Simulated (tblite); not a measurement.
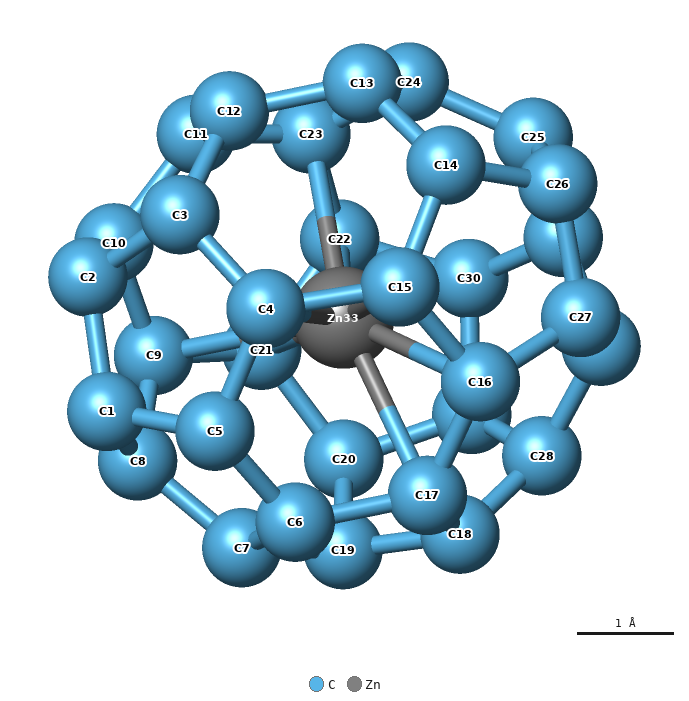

The input geometry (ball-and-stick view, seen at a tilt; atoms are numbered from 1 in the order of the input). Sticks mark near contacts.

C$_{32}$Zn: geometry relaxation (part 1 of 2)

C$_{32}$Zn, computed with GFN2-xTB geometry optimisation, gas phase (tblite 0.8.0).

**Input file**
```
{"job": {"kind": "relax", "xc": "GFN2-xTB", "basis": "xTB"}, "charge": 0, "multiplicity": 1}
C      0.281700    -0.659800     2.820500
C     -0.279400     0.660700     2.815200
C      0.640800     1.518600     2.127500
C      1.660500     0.702900     1.549100
C      1.489200    -0.631600     2.061700
C      1.445500    -1.736100     1.144600
C      0.158900    -2.348700     1.258500
C     -0.631700    -1.518200     2.128200
C     -1.658200    -0.700600     1.555300
C     -1.492600     0.629600     2.060200
C     -1.450600     1.734400     1.145400
C     -0.161000     2.348500     1.261700
C      0.306700     2.637100    -0.056700
C      1.520900     2.017600    -0.534400
C      2.045100     0.900200     0.187600
C      2.086000    -0.219700    -0.700900
C      1.705200    -1.519500    -0.245100
C      0.731400    -2.281700    -0.980300
C     -0.310700    -2.634600    -0.059100
C     -1.516100    -2.017300    -0.528600
C     -2.049600    -0.891300     0.189400
C     -2.089000     0.221800    -0.706900
C     -1.701400     1.526000    -0.239100
C     -0.736900     2.274000    -0.980800
C     -0.115000     1.714200    -2.138900
C      1.285000     1.608300    -1.880800
C      1.650700     0.230300    -1.996100
C      0.114400    -1.711000    -2.138500
C     -1.290900    -1.608800    -1.885000
C     -1.649300    -0.227700    -1.991700
C     -0.557100     0.446800    -2.641300
C      0.558200    -0.445000    -2.640100
Zn    -0.001000     0.000100     0.046600
```

The first line tells a small driver script what to run in tblite; the rest is the geometry in Å.

Machine: 2 CPU threads, shared host.

Launched with:
```bash
OMP_NUM_THREADS=2 python <driver script> task.json out
```

**What the program printed**
```
step      E/eV     max force
  0   -1861.31538    2.462
  1   -1861.89905    0.968
  2   -1861.99078    0.627
  3   -1862.07005    0.334
  4   -1862.09077    0.278
  5   -1862.10653    0.205
  6   -1862.11712    0.180
  7   -1862.12406    0.116
  8   -1862.12661    0.116
  9   -1862.12783    0.111
 10   -1862.12888    0.104
 11   -1862.12984    0.096
 12   -1862.13055    0.088
 13   -1862.13112    0.081
 14   -1862.13178    0.070
 15   -1862.13255    0.052
 16   -1862.13320    0.042
 17   -1862.13358    0.035
 18   -1862.13378    0.028
 19   -1862.13392    0.017
```

**Trajectory as extended XYZ (Å, eV, eV/Å), 15 of the 20 frames kept, from step=0 to step=19**
```
33
Properties=species:S:1:pos:R:3:forces:R:3 step=0 energy=-1861.31538
C     0.2817   -0.6598    2.8205   -0.7330   1.4120   0.8050
C    -0.2794    0.6607    2.8152    0.8040  -1.3830   0.8450
C     0.6408    1.5186    2.1275   -0.2450   1.8320  -0.2670
C     1.6605    0.7029    1.5491    0.5780   0.3250   0.0190
C     1.4892   -0.6316    2.0617    0.8580  -1.1450  -0.5480
C     1.4455   -1.7361    1.1446    1.4960   1.4690   0.7600
C     0.1589   -2.3487    1.2585   -2.3100  -0.5450  -0.2280
C    -0.6317   -1.5182    2.1282   -0.1080  -1.8180  -0.3250
C    -1.6582   -0.7006    1.5553   -0.6470  -0.5070  -0.2280
C    -1.4926    0.6296    2.0602   -0.6700   1.3100  -0.3930
C    -1.4506    1.7344    1.1454   -1.3080  -1.3230   0.9380
C    -0.1610    2.3485    1.2617    2.3690   0.5560  -0.3740
C     0.3067    2.6371   -0.0567    0.9320   0.0210   1.5530
C     1.5209    2.0176   -0.5344   -0.1680   1.2460  -0.0250
C     2.0451    0.9002    0.1876    0.2280   0.9880   1.2050
C     2.0860   -0.2197   -0.7009    0.8080  -1.3390  -1.2070
C     1.7052   -1.5195   -0.2451    0.7120  -0.2250  -0.0370
C     0.7314   -2.2817   -0.9803    0.2970   0.4210  -1.8510
C    -0.3107   -2.6346   -0.0591   -0.8230  -0.1350   1.6550
C    -1.5161   -2.0173   -0.5286   -0.2000  -0.8900  -0.2780
C    -2.0496   -0.8913    0.1894   -0.0230  -1.2880   1.2230
C    -2.0890    0.2218   -0.7069   -0.8110   1.5700  -0.8200
C    -1.7014    1.5260   -0.2391   -1.0990  -0.2460  -0.3560
C    -0.7369    2.2740   -0.9808    0.0410  -0.0990  -1.7260
C    -0.1150    1.7142   -2.1389   -1.0510   0.0420   0.0300
C     1.2850    1.6083   -1.8808    0.9390   0.3350   0.2020
C     1.6507    0.2303   -1.9961   -0.2700  -0.1640  -0.5400
C     0.1144   -1.7110   -2.1385    0.8930  -0.1540   0.0800
C    -1.2909   -1.6088   -1.8850   -0.7530  -0.3670   0.4020
C    -1.6493   -0.2277   -1.9917    0.3540   0.1250  -0.7800
C    -0.5571    0.4468   -2.6413   -0.8690   0.7570   0.1110
C     0.5582   -0.4450   -2.6401    0.7820  -0.7650   0.1200
Zn   -0.0010    0.0001    0.0466   -0.0020  -0.0150   0.0330
33
Properties=species:S:1:pos:R:3:forces:R:3 step=1 energy=-1861.89905
C     0.2712   -0.6397    2.8320   -0.0640  -0.0930  -0.0930
C    -0.2679    0.6409    2.8273    0.0570   0.0630  -0.0030
C     0.6373    1.5448    2.1236    0.7120   0.4750   0.2750
C     1.6687    0.7075    1.5494    0.1400   0.4510   0.5210
C     1.5015   -0.6479    2.0539    0.2670   0.2870   0.2550
C     1.4669   -1.7151    1.1554    0.0500  -0.0510   0.0030
C     0.1259   -2.3564    1.2552   -0.2030   0.0860   0.2520
C    -0.6332   -1.5442    2.1236   -0.8100  -0.4380   0.3010
C    -1.6674   -0.7078    1.5521   -0.1510  -0.4290   0.4880
C    -1.5022    0.6483    2.0546   -0.2070  -0.3020   0.3130
C    -1.4693    1.7155    1.1588   -0.0290   0.0840  -0.0960
C    -0.1272    2.3564    1.2563    0.2510  -0.0880   0.2300
C     0.3201    2.6374   -0.0345    0.3220   0.1030  -0.2110
C     1.5185    2.0354   -0.5347    0.3210   0.3630   0.2500
C     2.0483    0.9143    0.2048    0.2840   0.2780  -0.2760
C     2.0975   -0.2389   -0.7181    0.7430   0.0900  -0.3560
C     1.7153   -1.5228   -0.2456    0.3240  -0.3760  -0.1830
C     0.7357   -2.2757   -1.0068    0.1410  -0.0320   0.1140
C    -0.3225   -2.6366   -0.0354   -0.3220  -0.1150  -0.2170
C    -1.5190   -2.0301   -0.5326   -0.3200  -0.4030   0.2200
C    -2.0499   -0.9097    0.2069   -0.2600  -0.3140  -0.3110
C    -2.1006    0.2442   -0.7186   -0.7470  -0.2780  -0.3700
C    -1.7171    1.5224   -0.2442   -0.2950   0.4900  -0.1400
C    -0.7363    2.2726   -1.0055   -0.1900   0.1010   0.1200
C    -0.1300    1.7148   -2.1384    0.2630   0.1270  -0.0230
C     1.2984    1.6131   -1.8779    0.0990   0.2700  -0.2010
C     1.6468    0.2279   -2.0038   -0.0280   0.1930  -0.0790
C     0.1272   -1.7132   -2.1373   -0.2120  -0.1380  -0.0470
C    -1.3017   -1.6141   -1.8793   -0.0740  -0.1610  -0.1660
C    -1.6442   -0.2260   -2.0028   -0.0630  -0.2070  -0.0540
C    -0.5695    0.4576   -2.6397    0.2120  -0.4280  -0.2270
C     0.5694   -0.4560   -2.6384   -0.2210   0.3940  -0.2280
Zn   -0.0011   -0.0001    0.0471    0.0110  -0.0030  -0.0620
33
Properties=species:S:1:pos:R:3:forces:R:3 step=3 energy=-1862.07005
C     0.2652   -0.6423    2.8274   -0.0700   0.0260  -0.1750
C    -0.2624    0.6425    2.8270    0.0520  -0.0190  -0.1550
C     0.6635    1.5682    2.1414    0.0040   0.0160   0.2330
C     1.6844    0.7284    1.5645    0.3260   0.0720  -0.0080
C     1.5114   -0.6394    2.0632   -0.2180   0.0280  -0.0730
C     1.4691   -1.7119    1.1580   -0.2620   0.1270  -0.0710
C     0.1120   -2.3549    1.2602    0.0850   0.1470  -0.0020
C    -0.6634   -1.5669    2.1420    0.0410  -0.0460   0.2210
C    -1.6839   -0.7274    1.5655   -0.3240  -0.0470   0.0050
C    -1.5096    0.6403    2.0656    0.1890  -0.0270  -0.1120
C    -1.4697    1.7131    1.1594    0.2660  -0.1530  -0.0610
C    -0.1120    2.3552    1.2603   -0.1130  -0.1290   0.0020
C     0.3310    2.6422   -0.0352   -0.0700  -0.0320  -0.0280
C     1.5347    2.0531   -0.5308    0.1340   0.0160  -0.1420
C     2.0618    0.9260    0.2020    0.1330  -0.0890  -0.0190
C     2.1338   -0.2388   -0.7356    0.2070   0.0950   0.0380
C     1.7340   -1.5358   -0.2534    0.1170   0.1360  -0.0200
C     0.7381   -2.2766   -1.0068   -0.1450   0.0690   0.0950
C    -0.3327   -2.6417   -0.0353    0.0850   0.0500  -0.0260
C    -1.5357   -2.0496   -0.5307   -0.1120  -0.0740  -0.1220
C    -2.0621   -0.9239    0.2029   -0.1490   0.0920  -0.0050
C    -2.1366    0.2395   -0.7348   -0.1900  -0.0380   0.0420
C    -1.7364    1.5371   -0.2520   -0.1040  -0.1500  -0.0190
C    -0.7394    2.2771   -1.0056    0.1330  -0.0880   0.0660
C    -0.1231    1.7176   -2.1396    0.0050  -0.0060   0.0700
C     1.3064    1.6274   -1.8835    0.0260   0.0740   0.0140
C     1.6460    0.2388   -2.0088    0.0890   0.0860   0.0110
C     0.1217   -1.7167   -2.1398   -0.0110   0.0090   0.0560
C    -1.3079   -1.6247   -1.8828   -0.0190  -0.1070   0.0030
C    -1.6470   -0.2371   -2.0080   -0.0970  -0.0670   0.0010
C    -0.5643    0.4485   -2.6473   -0.1650   0.1460   0.1370
C     0.5634   -0.4479   -2.6464    0.1550  -0.1240   0.1070
Zn   -0.0006   -0.0002    0.0440    0.0020   0.0050  -0.0650
33
Properties=species:S:1:pos:R:3:forces:R:3 step=4 energy=-1862.09077
C     0.2627   -0.6421    2.8234   -0.0360   0.0120  -0.1030
C    -0.2603    0.6422    2.8242    0.0240   0.0010  -0.1120
C     0.6691    1.5736    2.1490   -0.0160  -0.0490   0.0710
C     1.6934    0.7340    1.5677    0.2070   0.0150  -0.0150
C     1.5096   -0.6372    2.0637   -0.1790   0.0460  -0.1440
C     1.4650   -1.7088    1.1573   -0.1860   0.1660  -0.1170
C     0.1104   -2.3519    1.2613    0.0180   0.1080  -0.0650
C    -0.6689   -1.5726    2.1496    0.0410   0.0400   0.0640
C    -1.6930   -0.7323    1.5686   -0.2000  -0.0190  -0.0070
C    -1.5078    0.6382    2.0658    0.1530  -0.0460  -0.1690
C    -1.4652    1.7097    1.1584    0.1850  -0.1780  -0.1070
C    -0.1107    2.3526    1.2612   -0.0260  -0.1040  -0.0540
C     0.3322    2.6426   -0.0358   -0.0400  -0.0880   0.0580
C     1.5404    2.0572   -0.5324    0.0420  -0.0340  -0.0900
C     2.0671    0.9269    0.2010    0.0750  -0.0480   0.0330
C     2.1450   -0.2372   -0.7386    0.0720   0.0510   0.0650
C     1.7399   -1.5361   -0.2553    0.0030   0.1580  -0.0030
C     0.7361   -2.2754   -1.0053   -0.0500   0.1240   0.0960
C    -0.3335   -2.6419   -0.0357    0.0510   0.0950   0.0590
C    -1.5411   -2.0551   -0.5323   -0.0410   0.0190  -0.0740
C    -2.0673   -0.9253    0.2019   -0.0840   0.0510   0.0420
C    -2.1475    0.2379   -0.7375   -0.0590  -0.0070   0.0640
C    -1.7422    1.5375   -0.2540    0.0090  -0.1720  -0.0060
C    -0.7378    2.2764   -1.0045    0.0550  -0.1410   0.0870
C    -0.1216    1.7182   -2.1386   -0.0340  -0.0240   0.0470
C     1.3085    1.6316   -1.8844    0.0120  -0.0020   0.0000
C     1.6474    0.2425   -2.0096    0.0970   0.0070   0.0300
C     0.1204   -1.7174   -2.1392    0.0210   0.0310   0.0470
C    -1.3096   -1.6287   -1.8836   -0.0180  -0.0310  -0.0100
C    -1.6492   -0.2405   -2.0090   -0.0880  -0.0060   0.0300
C    -0.5663    0.4491   -2.6463   -0.0900   0.0750   0.1880
C     0.5651   -0.4484   -2.6461    0.0820  -0.0530   0.1680
Zn   -0.0005   -0.0001    0.0422    0.0000   0.0040  -0.0740
33
Properties=species:S:1:pos:R:3:forces:R:3 step=5 energy=-1862.10653
C     0.2602   -0.6420    2.8187   -0.0100   0.0210  -0.0100
C    -0.2583    0.6422    2.8202    0.0020  -0.0080  -0.0380
C     0.6738    1.5769    2.1556    0.0160  -0.0590  -0.0900
C     1.7036    0.7387    1.5706    0.0530   0.0140   0.0090
C     1.5054   -0.6342    2.0612   -0.0740   0.0540  -0.1520
C     1.4588   -1.7030    1.1541   -0.0690   0.1620  -0.1060
C     0.1090   -2.3476    1.2609   -0.0660   0.0740  -0.0230
C    -0.6735   -1.5762    2.1560   -0.0120   0.0650  -0.0920
C    -1.7031   -0.7368    1.5715   -0.0480  -0.0360   0.0060
C    -1.5039    0.6352    2.0627    0.0630  -0.0570  -0.1540
C    -1.4587    1.7037    1.1551    0.0660  -0.1570  -0.1000
C    -0.1094    2.3486    1.2610    0.0770  -0.0790  -0.0170
C     0.3330    2.6409   -0.0350    0.0350  -0.1140   0.0420
C     1.5453    2.0598   -0.5347   -0.0320  -0.0630  -0.0070
C     2.0725    0.9273    0.2007    0.0260   0.0240   0.0480
C     2.1550   -0.2350   -0.7399   -0.0150   0.0270   0.0580
C     1.7442   -1.5337   -0.2570   -0.0690   0.1350  -0.0060
C     0.7344   -2.2718   -1.0020    0.0210   0.1350   0.0350
C    -0.3338   -2.6400   -0.0348   -0.0370   0.1110   0.0370
C    -1.5460   -2.0588   -0.5343    0.0210   0.0830  -0.0020
C    -2.0728   -0.9260    0.2018   -0.0260  -0.0210   0.0480
C    -2.1570    0.2363   -0.7386    0.0220  -0.0190   0.0540
C    -1.7461    1.5350   -0.2557    0.0790  -0.1410  -0.0110
C    -0.7362    2.2729   -1.0017   -0.0050  -0.1370   0.0510
C    -0.1210    1.7182   -2.1370   -0.0450  -0.0210   0.0360
C     1.3104    1.6347   -1.8855    0.0100  -0.0550  -0.0080
C     1.6503    0.2451   -2.0097    0.0820  -0.0350   0.0330
C     0.1197   -1.7174   -2.1380    0.0350   0.0310   0.0480
C    -1.3112   -1.6321   -1.8846   -0.0260   0.0360  -0.0100
C    -1.6527   -0.2431   -2.0091   -0.0650   0.0230   0.0410
C    -0.5689    0.4500   -2.6419    0.0110  -0.0280   0.1860
C     0.5672   -0.4488   -2.6425   -0.0170   0.0340   0.1840
Zn   -0.0004    0.0001    0.0392   -0.0010   0.0030  -0.0900
33
Properties=species:S:1:pos:R:3:forces:R:3 step=7 energy=-1862.12406
C     0.2573   -0.6410    2.8134    0.0230   0.0010   0.0570
C    -0.2565    0.6420    2.8143   -0.0200  -0.0040   0.0440
C     0.6802    1.5769    2.1578    0.0290  -0.0260  -0.0930
C     1.7165    0.7450    1.5741   -0.0560   0.0280   0.0160
C     1.4979   -0.6274    2.0519    0.0680   0.0410   0.0080
C     1.4486   -1.6896    1.1459    0.0350   0.0290   0.0060
C     0.1045   -2.3394    1.2598   -0.0610  -0.0100   0.0000
C    -0.6794   -1.5762    2.1580   -0.0400   0.0360  -0.0910
C    -1.7159   -0.7438    1.5749    0.0520  -0.0380   0.0120
C    -1.4974    0.6283    2.0528   -0.0620  -0.0420   0.0190
C    -1.4484    1.6903    1.1469   -0.0360  -0.0180   0.0040
C    -0.1044    2.3404    1.2602    0.0710   0.0050  -0.0010
C     0.3356    2.6332   -0.0333    0.0490  -0.0540  -0.0220
C     1.5491    2.0587   -0.5370   -0.0260  -0.0380   0.0440
C     2.0797    0.9293    0.2024    0.0120   0.0680   0.0230
C     2.1650   -0.2303   -0.7382   -0.0230   0.0330   0.0080
C     1.7449   -1.5243   -0.2594   -0.0670   0.0310  -0.0160
C     0.7333   -2.2618   -0.9971    0.0300   0.0100  -0.0450
C    -0.3362   -2.6322   -0.0334   -0.0540   0.0520  -0.0270
C    -1.5501   -2.0580   -0.5363    0.0220   0.0590   0.0390
C    -2.0802   -0.9281    0.2035   -0.0090  -0.0700   0.0190
C    -2.1662    0.2321   -0.7369    0.0200  -0.0580   0.0100
C    -1.7458    1.5255   -0.2582    0.0680  -0.0260  -0.0150
C    -0.7347    2.2629   -0.9964   -0.0230   0.0000  -0.0340
C    -0.1216    1.7171   -2.1337    0.0270  -0.0140  -0.0110
C     1.3129    1.6350   -1.8870    0.0230  -0.0320  -0.0060
C     1.6577    0.2467   -2.0080    0.0300  -0.0050   0.0050
C     0.1199   -1.7156   -2.1344   -0.0280   0.0170  -0.0020
C    -1.3144   -1.6337   -1.8863   -0.0310   0.0400  -0.0050
C    -1.6598   -0.2451   -2.0071   -0.0260  -0.0030   0.0110
C    -0.5706    0.4489   -2.6278    0.0570  -0.0660   0.0700
C     0.5683   -0.4471   -2.6290   -0.0540   0.0550   0.0870
Zn   -0.0003    0.0003    0.0305    0.0000   0.0000  -0.1160
33
Properties=species:S:1:pos:R:3:forces:R:3 step=8 energy=-1862.12661
C     0.2574   -0.6408    2.8137    0.0170   0.0000   0.0360
C    -0.2567    0.6419    2.8141   -0.0130  -0.0060   0.0340
C     0.6812    1.5757    2.1561   -0.0030  -0.0110  -0.0270
C     1.7175    0.7462    1.5745   -0.0240   0.0160   0.0090
C     1.4976   -0.6255    2.0503    0.0560   0.0110   0.0510
C     1.4473   -1.6867    1.1445    0.0220  -0.0080   0.0280
C     0.1029   -2.3382    1.2594   -0.0110  -0.0140  -0.0060
C    -0.6803   -1.5749    2.1562   -0.0020   0.0130  -0.0270
C    -1.7169   -0.7453    1.5753    0.0190  -0.0150   0.0090
C    -1.4972    0.6264    2.0512   -0.0510  -0.0110   0.0550
C    -1.4471    1.6876    1.1456   -0.0230   0.0130   0.0270
C    -0.1026    2.3392    1.2598    0.0110   0.0140  -0.0070
C     0.3367    2.6307   -0.0335    0.0140  -0.0140  -0.0250
C     1.5490    2.0572   -0.5368    0.0040  -0.0060   0.0190
C     2.0810    0.9306    0.2034    0.0260   0.0390   0.0120
C     2.1654   -0.2287   -0.7372   -0.0010   0.0260   0.0020
C     1.7433   -1.5216   -0.2600   -0.0400   0.0110  -0.0040
C     0.7335   -2.2599   -0.9971    0.0030  -0.0290  -0.0400
C    -0.3373   -2.6296   -0.0336   -0.0140   0.0160  -0.0270
C    -1.5500   -2.0562   -0.5360   -0.0010   0.0110   0.0160
C    -2.0815   -0.9294    0.2044   -0.0250  -0.0410   0.0120
C    -2.1665    0.2303   -0.7359   -0.0010  -0.0370   0.0050
C    -1.7439    1.5228   -0.2587    0.0380  -0.0090  -0.0020
C    -0.7346    2.2611   -0.9962   -0.0050   0.0340  -0.0410
C    -0.1213    1.7165   -2.1333    0.0390  -0.0040  -0.0180
C     1.3136    1.6341   -1.8871    0.0290   0.0010  -0.0060
C     1.6596    0.2467   -2.0075    0.0220   0.0120  -0.0050
C     0.1194   -1.7148   -2.1337   -0.0390   0.0020  -0.0160
C    -1.3154   -1.6329   -1.8865   -0.0300   0.0060  -0.0060
C    -1.6615   -0.2454   -2.0064   -0.0230  -0.0120  -0.0050
C    -0.5699    0.4478   -2.6236    0.0230  -0.0240   0.0250
C     0.5675   -0.4460   -2.6246   -0.0200   0.0180   0.0360
Zn   -0.0003    0.0004    0.0266    0.0000   0.0000  -0.1160
```

The GFN2-xTB geometry optimisation behind this (33 atoms in its input) needed 0.67 s of wall time on 2 threads of Arm Neoverse V1, with a peak memory of 0.16 GiB. The machine was shared, so the time is rough.
